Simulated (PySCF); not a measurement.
C₃H₁₄N₂SSi₂ (SMILES CS[SiH2]N[SiH2]N(C)C)

```yaml
atoms:
  - { symbol: C, position_ang: [4.7490, -0.9919, -0.1633] }
  - { symbol: S, position_ang: [3.1052, -1.2921, -0.8744] }
  - { symbol: Si, position_ang: [2.0044, 0.1626, 0.2453] }
  - { symbol: N, position_ang: [0.3936, 0.0163, -0.3045] }
  - { symbol: Si, position_ang: [-0.8874, 1.1166, 0.0761] }
  - { symbol: N, position_ang: [-2.3445, 0.2744, -0.2478] }
  - { symbol: C, position_ang: [-2.5398, -1.1009, 0.1446] }
  - { symbol: C, position_ang: [-3.5895, 0.9887, -0.3582] }
  - { symbol: H, position_ang: [5.4372, -1.6741, -0.6506] }
  - { symbol: H, position_ang: [5.0450, 0.0348, -0.3538] }
  - { symbol: H, position_ang: [4.7256, -1.1861, 0.9044] }
  - { symbol: H, position_ang: [2.1112, -0.1696, 1.6659] }
  - { symbol: H, position_ang: [2.6038, 1.4736, -0.0086] }
  - { symbol: H, position_ang: [0.2378, -0.5796, -1.1016] }
  - { symbol: H, position_ang: [-0.6174, 1.5137, 1.4645] }
  - { symbol: H, position_ang: [-0.9010, 2.2928, -0.7963] }
  - { symbol: H, position_ang: [-3.0626, -1.1746, 1.1057] }
  - { symbol: H, position_ang: [-3.1409, -1.6175, -0.6097] }
  - { symbol: H, position_ang: [-1.5782, -1.5980, 0.2340] }
  - { symbol: H, position_ang: [-3.4013, 2.0039, -0.6952] }
  - { symbol: H, position_ang: [-4.2422, 0.4905, -1.0807] }
  - { symbol: H, position_ang: [-4.1185, 1.0360, 0.6018] }
```

Geometry: GFN2-xTB.

Computed with PySCF, PBE0/pcSseg-1, SCF density, gas phase, non-relativistic.

Q: What can the converged electron density and electron localisation function tell about the bonding?

A: C–N (1.44 Å): ρ is about 1.9 e/Å³ halfway; the ELF peaks at about 0.95 between the atoms; a shared electron pair.
C–H (1.09 Å): ρ at the midpoint is about 2 e/Å³; the ELF climbs to about 1 towards the hydrogen, as it does in any bond to H (an ordinary covalent bond to hydrogen).

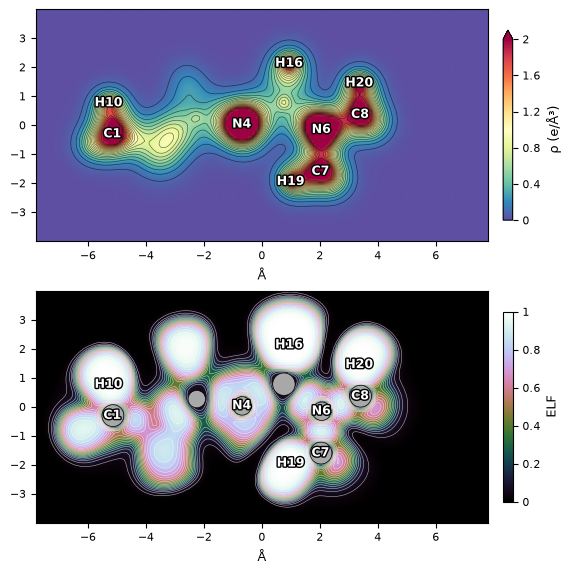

Computed electron density and electron localisation function on the plane of atoms N6, C7 and H19, in this order. Grey discs cover the atomic cores in the ELF map. 

The PBE0/pcSseg-1 NMR shielding run behind this (22 atoms in its input) took 2.6 min (wall time) on one thread of Intel Xeon at 2.5 GHz, with a peak memory of 1 GiB. The host was shared, so the time is rough.
